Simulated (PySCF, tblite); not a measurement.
# C₅H₁₁BSi: geometry, infrared bands and NMR shifts

Wanted: the infrared bands and NMR shifts of C₅H₁₁BSi (`C=C1CB[C@H]([SiH3])C1`), by calculation.

The runs use tblite 0.8.0 and PySCF 2.14.0, with density-fitted response routines of our own; the level of theory stands in each step. All values are computed, except where a source is named. Atoms count from 0, in the outputs and in this text.

### Step 1. Starting geometry

18 atoms, charge 0, multiplicity 1; geometry from: force field or distance geometry start.

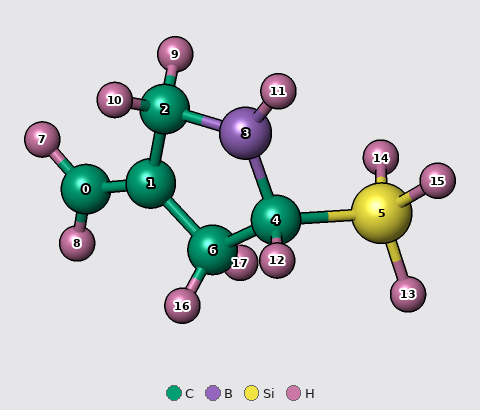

The starting geometry (carbon teal, boron purple, silicon yellow, hydrogen pink), atoms numbered.

### Step 2. Relaxing the molecule with GFN2-xTB

What the job is given:

```
{"job": {"kind": "relax", "xc": "GFN2-xTB", "basis": "xTB"}, "charge": 0, "multiplicity": 1}
C      2.445900    -1.064000    -0.058800
C      1.327300    -0.304100    -0.028100
C      1.197900     0.841100     0.920700
B     -0.247400     1.380400     0.552900
C     -0.906000     0.496800    -0.572100
Si    -2.519400    -0.242900     0.039200
C      0.152800    -0.563900    -0.918300
H      3.279900    -0.845300     0.605600
H      2.518800    -1.897300    -0.748800
H      1.225600     0.507800     1.979300
H      1.949800     1.621500     0.708800
H     -0.758800     2.310500     1.065200
H     -1.115700     1.140200    -1.453400
H     -3.099900    -1.079400    -1.016400
H     -2.252500    -1.059900     1.231300
H     -3.452500     0.838200     0.403800
H      0.466100    -0.465900    -1.973700
H     -0.220700    -1.607600    -0.749000
```

On the command line:

```sh
$ OMP_NUM_THREADS=1 python probes_run.py task.json out
```

One launch serves the whole session: the jobs run in the order shown.

Log:

```text
step      E/eV     max force
  0    -523.26990    2.885
  1    -523.35769    2.232
  2    -523.41320    0.486
  3    -523.43453    0.308
  4    -523.44980    0.233
  5    -523.45384    0.166
  6    -523.45723    0.136
  7    -523.45964    0.163
  8    -523.46167    0.108
  9    -523.46281    0.101
 10    -523.46366    0.082
 11    -523.46444    0.077
 12    -523.46521    0.074
 13    -523.46589    0.065
 14    -523.46651    0.065
 15    -523.46714    0.066
 16    -523.46783    0.073
 17    -523.46860    0.071
 18    -523.46948    0.073
 19    -523.47046    0.102
 20    -523.47140    0.087
 21    -523.47212    0.072
 22    -523.47262    0.049
 23    -523.47300    0.056
 24    -523.47334    0.050
 25    -523.47365    0.046
 26    -523.47394    0.046
 27    -523.47426    0.046
 28    -523.47468    0.066
 29    -523.47512    0.059
 30    -523.47546    0.042
 31    -523.47571    0.041
 32    -523.47599    0.049
 33    -523.47644    0.067
 34    -523.47714    0.066
 35    -523.47800    0.075
 36    -523.47882    0.061
 37    -523.47953    0.075
 38    -523.48026    0.094
 39    -523.48118    0.081
 40    -523.48227    0.103
 41    -523.48338    0.093
 42    -523.48455    0.086
 43    -523.48593    0.110
 44    -523.48759    0.100
 45    -523.48945    0.142
 46    -523.49139    0.144
 47    -523.49330    0.117
 48    -523.49485    0.102
 49    -523.49586    0.079
 50    -523.49583    0.130
 51    -523.49728    0.100
 52    -523.49808    0.076
 53    -523.49989    0.060
 54    -523.50067    0.055
 55    -523.50139    0.067
 56    -523.50190    0.066
 57    -523.50289    0.051
 58    -523.50357    0.057
 59    -523.50424    0.049
 60    -523.50479    0.043
 61    -523.50531    0.054
 62    -523.50578    0.062
 63    -523.50628    0.054
 64    -523.50681    0.063
 65    -523.50727    0.046
 66    -523.50758    0.038
 67    -523.50781    0.035
 68    -523.50809    0.042
 69    -523.50848    0.054
 70    -523.50888    0.046
 71    -523.50914    0.031
 72    -523.50930    0.027
 73    -523.50945    0.034
 74    -523.50965    0.046
 75    -523.50992    0.037
 76    -523.51022    0.046
 77    -523.51049    0.054
 78    -523.51079    0.055
 79    -523.51118    0.057
 80    -523.51169    0.051
 81    -523.51229    0.058
 82    -523.51292    0.071
 83    -523.51362    0.071
 84    -523.51455    0.090
 85    -523.51582    0.085
 86    -523.51732    0.087
 87    -523.51891    0.114
 88    -523.52050    0.133
 89    -523.52267    0.149
 90    -523.52520    0.226
 91    -523.52954    0.144
 92    -523.53343    0.224
 93    -523.53796    0.199
 94    -523.53781    0.264
 95    -523.54089    0.076
 96    -523.54181    0.090
 97    -523.54358    0.160
 98    -523.54444    0.081
 99    -523.54509    0.082
100    -523.54545    0.041
101    -523.54567    0.036
102    -523.54587    0.041
103    -523.54604    0.043
104    -523.54638    0.041
105    -523.54667    0.052
106    -523.54712    0.043
107    -523.54732    0.026
108    -523.54740    0.018
109    -523.54743    0.017
110    -523.54747    0.013
111    -523.54749    0.012
112    -523.54752    0.009
```

Along the way: (not every step is listed)

| step | energy from step 0 (eV) | largest force (eV/Å) |
| --- | --- | --- |
| 0 | 0.0000 | 2.8852 |
| 1 | -0.0878 | 2.2318 |
| 2 | -0.1433 | 0.4859 |
| 3 | -0.1646 | 0.3079 |
| 4 | -0.1799 | 0.2327 |
| 5 | -0.1839 | 0.1660 |
| 6 | -0.1873 | 0.1364 |
| 7 | -0.1897 | 0.1627 |
| 8 | -0.1918 | 0.1084 |
| 17 | -0.1987 | 0.0711 |
| 26 | -0.2040 | 0.0457 |
| 35 | -0.2081 | 0.0754 |
| 44 | -0.2177 | 0.1003 |
| 53 | -0.2300 | 0.0603 |
| 62 | -0.2359 | 0.0616 |
| 71 | -0.2392 | 0.0307 |
| 80 | -0.2418 | 0.0511 |
| 89 | -0.2528 | 0.1491 |
| 98 | -0.2745 | 0.0805 |
| 107 | -0.2774 | 0.0257 |
| 108 | -0.2775 | 0.0179 |
| 109 | -0.2775 | 0.0166 |
| 110 | -0.2776 | 0.0135 |
| 111 | -0.2776 | 0.0116 |
| 112 | -0.2776 | 0.0085 |

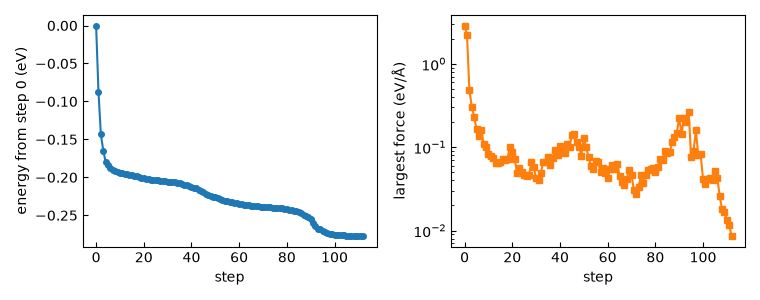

Energy and largest force along the relaxation.

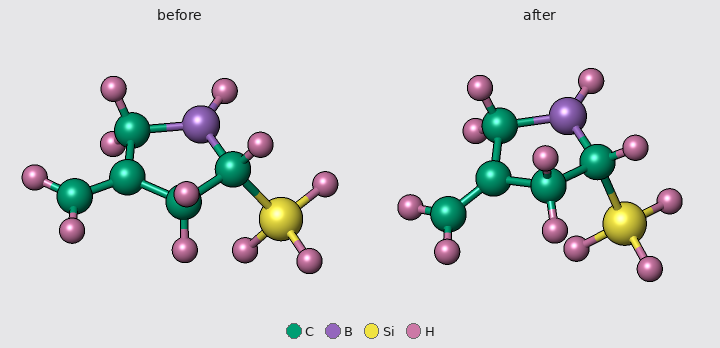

The geometry before (left) and after (right).

Close pairs (by a distance rule), those that changed most:

| bond | before (Å) | after (Å) | change (Å) |
| --- | --- | --- | --- |
| C4–Si5 | 1.877 | 1.921 | +0.044 |
| C0–C1 | 1.353 | 1.321 | -0.032 |
| C6–H17 | 1.121 | 1.092 | -0.030 |
| B3–C4 | 1.575 | 1.552 | -0.022 |
| C4–H12 | 1.111 | 1.092 | -0.019 |
| C2–H9 | 1.110 | 1.091 | -0.019 |
| C1–C2 | 1.493 | 1.508 | +0.015 |
| C0–H7 | 1.088 | 1.078 | -0.011 |

The final coordinates are the input of the step that follows.

### Step 3. Harmonic vibrations with GFN2-xTB

What the job is given:

```
{"job": {"kind": "ir", "xc": "GFN2-xTB", "basis": "xTB"}, "charge": 0, "multiplicity": 1}
C      1.953030    -1.375225     0.270283
C      1.213631    -0.320702    -0.023982
C      1.131990     0.950273     0.783178
B     -0.273712     1.566275     0.414590
C     -0.896912     0.648995    -0.671827
Si    -2.186185    -0.462800     0.217491
C      0.262298    -0.224836    -1.183758
H      2.606688    -1.392149     1.127054
H      1.947643    -2.263010    -0.340690
H      1.325161     0.769800     1.842173
H      1.926645     1.630907     0.454625
H     -0.749938     2.527807     0.877680
H     -1.431644     1.135557    -1.489909
H     -2.726625    -1.388918    -0.784436
H     -1.558507    -1.233986     1.291813
H     -3.267540     0.361485     0.761430
H      0.762220     0.285144    -2.015034
H     -0.047005    -1.208302    -1.542337
```

Log:

```text
mode    cm-1     km/mol
  1      68.3      0.21
  2      98.8      1.27
  3     115.6      0.28
  4     213.7      0.66
  5     275.0      1.28
  6     367.6      0.46
  7     384.2      2.62
  8     504.3     33.92
  9     537.3     40.57
 10     564.3      4.87
 11     608.5      3.32
 12     643.8      6.74
 13     661.0     24.88
 14     720.0      6.57
 15     768.9    119.82
 16     784.1    285.42
 17     792.7    166.81
 18     803.0    362.36
 19     834.7     20.97
 20     879.7      4.31
 21     891.1     22.78
 22     912.8      4.85
 23     953.3      9.85
 24     959.4      1.83
 25    1007.5    101.01
 26    1061.8     16.10
 27    1085.1     37.10
 28    1133.1     89.89
 29    1158.8     60.68
 30    1199.7      9.84
 31    1219.2     22.19
 32    1258.8     29.97
 33    1295.2      2.71
 34    1423.3      4.72
 35    1434.7     14.34
 36    1483.9      1.17
 37    1740.1     27.42
 38    2231.5    325.86
 39    2258.6    374.90
 40    2265.7    210.26
 41    2655.5    168.75
 42    2912.6      6.57
 43    2916.7     66.06
 44    2952.1     61.55
 45    2970.7     44.17
 46    2980.7     39.52
 47    3092.2     31.06
 48    3112.3     52.99
```

The strongest bands and the atoms that carry them (share of the mass-weighted mode):

| cm⁻¹ | km/mol | atoms |
| --- | --- | --- |
| 769 | 119.8 | H15 48 %, H14 27 %, H13 14 % |
| 784 | 285.4 | H13 40 %, H15 34 %, H14 13 % |
| 793 | 166.8 | H14 51 %, H13 33 % |
| 803 | 362.4 | H11 19 %, B3 18 %, C2 14 % |
| 2232 | 325.9 | H13 96 % |
| 2259 | 374.9 | H15 93 % |
| 2266 | 210.3 | H14 93 % |
| 2656 | 168.8 | H11 92 % |

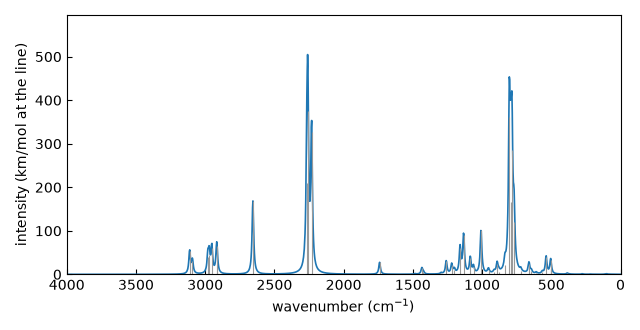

The infrared spectrum from these modes, unscaled. Lines are broadened to a width of 14 cm⁻¹ (Lorentzian).

### Step 4. Nuclear shieldings: PBE0/pcSseg-1

Settings changed since step 3:

```diff
@@ -1,2 +1,2 @@
-{"job": {"kind": "ir", "xc": "GFN2-xTB", "basis": "xTB"}, "charge": 0, "multiplicity": 1}
+{"job": {"kind": "nmr", "xc": "PBE0", "basis": "pcSseg-1"}, "charge": 0, "multiplicity": 1}
 C      1.953030    -1.375225     0.270283
```

Level: GIAO PBE0/pcSseg-1 NMR shielding, non-relativistic, gas phase.

Log:

```text
coarse grid: 14960 points
cycle   1  E = -510.9255141286  dE =  7.075e-01  |g| = 4.455e-01  |ddm| = 3.780e+00
cycle   2  E = -510.9156378607  dE =  9.876e-03  |g| = 4.906e-01  |ddm| = 8.988e-01
cycle   3  E = -510.9798927906  dE = -6.425e-02  |g| = 5.891e-02  |ddm| = 5.379e-01
cycle   4  E = -510.9804070272  dE = -5.142e-04  |g| = 3.739e-02  |ddm| = 8.873e-02
cycle   5  E = -510.9807474424  dE = -3.404e-04  |g| = 8.282e-03  |ddm| = 3.608e-02
cycle   6  E = -510.9807628676  dE = -1.543e-05  |g| = 2.743e-03  |ddm| = 8.758e-03
cycle   7  E = -510.9807647869  dE = -1.919e-06  |g| = 2.272e-04  |ddm| = 2.921e-03
final grid: 138272 points
cycle   8  E = -511.0209471384  dE = -3.451e-05  |g| = 7.584e-03  |ddm| = 2.991e-02
cycle   9  E = -511.0209377988  dE =  9.340e-06  |g| = 9.684e-03  |ddm| = 1.783e-02
cycle  10  E = -511.0209623312  dE = -2.453e-05  |g| = 1.517e-03  |ddm| = 1.040e-02
cycle  11  E = -511.0209628840  dE = -5.528e-07  |g| = 2.566e-04  |ddm| = 1.386e-03
cycle  12  E = -511.0209628996  dE = -1.566e-08  |g| = 7.563e-05  |ddm| = 2.686e-04
cycle  13  E = -511.0209629009  dE = -1.255e-09  |g| = 2.422e-05  |ddm| = 8.253e-05
cycle  14  E = -511.0209629011  dE = -1.498e-10  |g| = 3.269e-06  |ddm| = 3.259e-05
converged SCF energy = -511.0209629011

GIAO shielding tensors (ppm)
atom      isotropic    diamagn.    paramagn.     s11        s22        s33       span
  0 C       71.839     251.045    -179.206    -35.334     94.823    156.029    191.364
  1 C       25.591     263.866    -238.275    -86.473     30.058    133.189    219.662
  2 C      146.662     251.269    -104.607    136.471    144.099    159.416     22.945
  3 B       12.136     190.015    -177.879    -58.344    -19.241    113.992    172.335
  4 C      150.247     257.095    -106.848    125.449    152.173    173.119     47.671
  5 Si     427.866     879.786    -451.919    395.141    415.398    473.060     77.920
  6 C      143.937     248.333    -104.396    115.838    148.718    167.256     51.418
  7 H       26.415      30.555      -4.140     23.315     24.986     30.944      7.630
  8 H       26.266      31.124      -4.859     23.209     24.867     30.721      7.512
  9 H       29.113      30.941      -1.828     25.491     28.421     33.429      7.938
 10 H       29.410      29.291       0.119     24.858     27.648     35.724     10.866
 11 H       23.842      29.972      -6.129     18.788     25.451     27.289      8.501
 12 H       29.460      31.432      -1.971     25.116     27.993     35.272     10.156
 13 H       27.819      29.216      -1.396     24.693     25.682     33.083      8.390
 14 H       28.158      29.434      -1.277     23.945     28.055     32.473      8.528
 15 H       27.932      28.763      -0.830     24.129     25.664     34.004      9.875
 16 H       28.647      31.171      -2.524     24.158     27.226     34.556     10.397
 17 H       29.210      33.439      -4.228     25.424     29.126     33.082      7.658
```

Run time: 52 s. Hardware: 1 thread of Arm Neoverse N1, shared host; peak memory 0.83 GiB.

The references, computed at this level on geometries of the same kind, shield at (ppm): 1H TMS 31.72, 13C TMS 186.9, 29Si TMS 349.2, 11B BF3·OEt2 100.1. Their shielding less the atom's gives the shift. The references are single molecules in the gas phase. Atoms listed in one row are averaged.

| atoms | environment | σ (ppm) | δ (ppm) | δ scaled to CDCl3 |
| --- | --- | --- | --- | --- |
| C1 | fully substituted alkene carbon | 25.6 | 161.3 | 155.5 |
| C0 | terminal =CH2 carbon | 71.8 | 115.1 | 110.4 |
| C6 | allylic sp3 CH2 | 143.9 | 43.0 | 40.0 |
| C2 | allylic sp3 CH2 bonded to B | 146.7 | 40.3 | 37.4 |
| C4 | sp3 CH bonded to B and Si | 150.2 | 36.7 | 33.9 |
| H11 | hydrogen on a boron bonded to 2 C, in a 5-membered ring | 23.84 | 7.87 | – |
| H8 | hydrogen on a terminal =CH2 carbon | 26.27 | 5.45 | 5.24 |
| H7 | hydrogen on a terminal =CH2 carbon | 26.41 | 5.30 | 5.10 |
| H13, H14, H15 | hydrogen on a silicon bonded to C | 27.97 | 3.75 | – |
| H16 | hydrogen on an allylic sp3 CH2 | 28.65 | 3.07 | 3.00 |
| H9 | hydrogen on an allylic sp3 CH2 bonded to B | 29.11 | 2.60 | 2.56 |
| H17 | hydrogen on an allylic sp3 CH2 | 29.21 | 2.51 | 2.47 |
| H10 | hydrogen on an allylic sp3 CH2 bonded to B | 29.41 | 2.31 | 2.28 |
| H12 | hydrogen on an sp3 CH bonded to B and Si | 29.46 | 2.26 | 2.23 |
| B3 | boron bonded to 2 C, H, in a 5-membered ring | 12.1 | 87.9 | – |
| Si5 | silicon bonded to C, 3 H | 427.9 | -78.7 | – |

The scaled column applies a straight-line fit of computed shieldings to shifts measured in CDCl3 (root-mean-square error 0.16 ppm for H, 1.9 ppm for C).

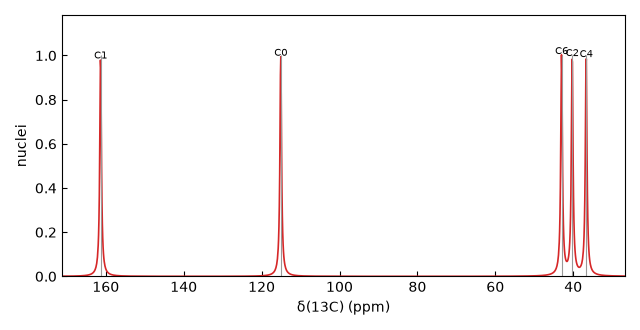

13C lines at the computed shifts, without couplings. Lines are broadened to a width of 0.50 ppm (Lorentzian).

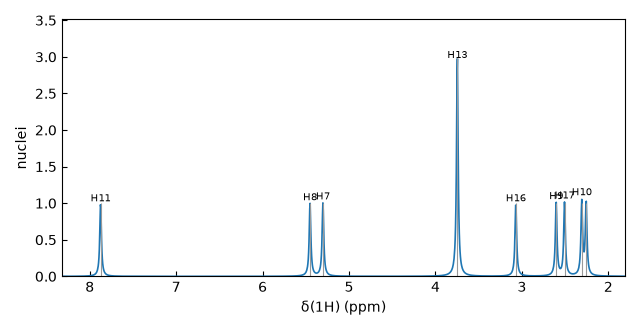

1H lines at the computed shifts, without couplings. Lines are broadened to a width of 0.02 ppm (Lorentzian).

Charges from the same density, by scheme (e):

| atoms | Mulliken | IAO | Hirshfeld | ESP fit |
| --- | --- | --- | --- | --- |
| C0 | -0.05 | -0.35 | -0.13 | -0.70 |
| C1 | -0.43 | 0.03 | 0.01 | 0.29 |
| C2 | -0.35 | -0.42 | -0.14 | -0.40 |
| B3 | 0.41 | 0.16 | 0.15 | 0.33 |
| C4 | -0.73 | -0.50 | -0.17 | -0.14 |
| Si5 | 0.48 | 0.61 | 0.32 | 0.32 |
| C6 | -0.06 | -0.26 | -0.07 | -0.21 |

Mulliken charges:

C0 -0.05; C1 -0.43; C2 -0.35; B3 0.41; C4 -0.73; Si5 0.48; C6 -0.06; H7 0.10; H8 0.10; H9 0.14; H10 0.16; H11 0.02; H12 0.16; H13 -0.07; H14 -0.05; H15 -0.07; H16 0.14; H17 0.12

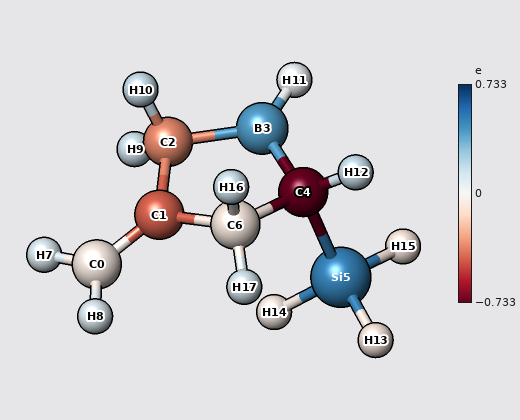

Mulliken charges, as colours on the atoms.

Mayer bond orders: C0–C1 2.02, C1–C2 1.04, C2–B3 0.98, B3–C4 1.00, C4–Si5 0.84, C4–C6 1.01, C6–C1 1.00.

Ring of atoms C1, C2, B3, C4, C6: NICS(0) 2.2, NICS(1) -2.7, NICS(1)zz -3.1 ppm (means of both faces; NICS(1) differs between them: -3.8 and -1.6).

### Step 5. Outcome

| quantity | value |
| --- | --- |
| strongest single infrared mode (GFN2-xTB) | 2259 cm⁻¹, 375 km/mol |
| zero-point energy (GFN2-xTB) | 87.5 kcal/mol |
| 13C shifts against TMS (PBE0/pcSseg-1) | 161.3, 115.1, 43.0, 40.3, 36.7 ppm |
| 1H shifts against TMS (PBE0/pcSseg-1, means over atoms taken as alike) | 7.87, 5.45, 5.30, 3.75, 3.07, 2.60, 2.51, 2.31, 2.26 ppm |
| 11B shifts against BF3·OEt2 (PBE0/pcSseg-1) | 87.9 ppm |
| 29Si shifts against TMS (PBE0/pcSseg-1) | -78.7 ppm |

Relaxing lowered the energy by 0.278 eV in 112 steps; the close pair that moved most is C4–Si5, from 1.877 to 1.921 Å. All 48 modes are real, so the xTB geometry is a minimum. The strongest single mode, at 2259 cm⁻¹, moves mainly H15. Unscaled tight-binding wavenumbers are off by several per cent, some by more. Its intensities can rank the bands wrongly. C1 (fully substituted alkene carbon) lies farthest downfield among carbon, at 161.3 ppm; as expected for a trigonal carbon in a double bond. At PBE0/pcSseg-1: The widest tensor belongs to C1: span 220 ppm, with a paramagnetic part of -238 ppm.
